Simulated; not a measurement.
# HBN bilayer from above and from the side

HBN bilayer; a = 2.508 Å in the plane. The picture shows the structure after relaxing cell and atoms with PBE with D3(BJ) dispersion.

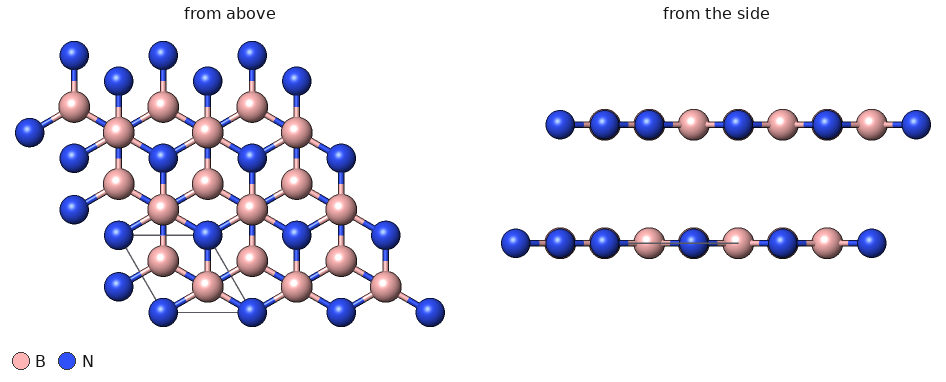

Two layers lie on one another. The gap between them, from the highest nuclei of one to the lowest of the next, measures 3.34 Å, and no bonds cross it. Atoms on its two sides lie straight above one another. Around each B lie three N, in a flat triangle, 1.45 Å away.

Run time: 59 s on 2 threads of Arm Neoverse N1, shared host (cell relaxation, PBE-D3(BJ), BN, 4 atoms, k-mesh 18×18×1, cutoff 420 eV).
